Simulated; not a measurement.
# How the atoms sit in CdTe

CdTe (space group Pm3̄m, No. 221); a = 3.700 Å. Cell and atoms were relaxed with PBEsol.

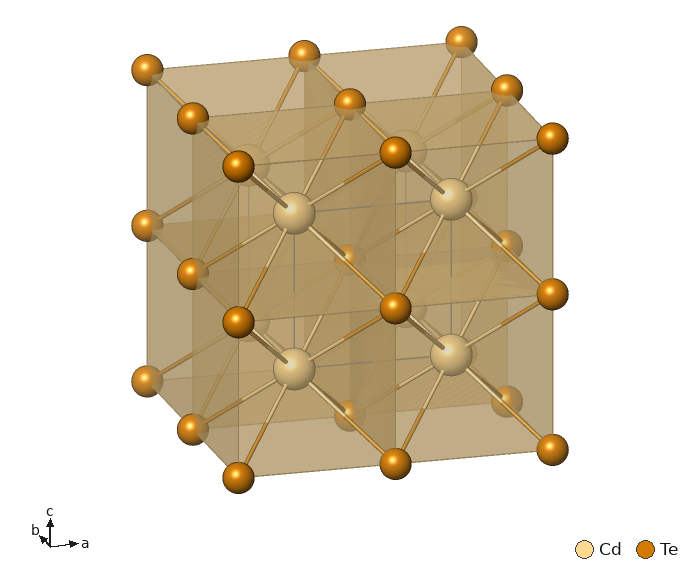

The Cd atoms sit inside the shaded polyhedra. Thin lines mark the conventional cell. Atoms beyond the cell are drawn where they complete the neighbours of those inside.

Each Cd has eight Te neighbours, 3.20 Å away, at the corners of a regular cube. The CdTe₈ cubes share faces, edges and corners with one another. Each Te is bound to eight Cd. Taken together, the bonds run through the whole crystal in three dimensions.

With 1 formula unit in a cell of 50.7 Å³ the density is 7.87 g/cm³. This arrangement was built for the calculation; it isn't taken from a measured crystal.

The run (cell relaxation, PBEsol, CdTe, 2 atoms, k-mesh 12×12×12, cutoff 420 eV) took 7.9 s on 4 threads of Arm Neoverse V1, shared host.
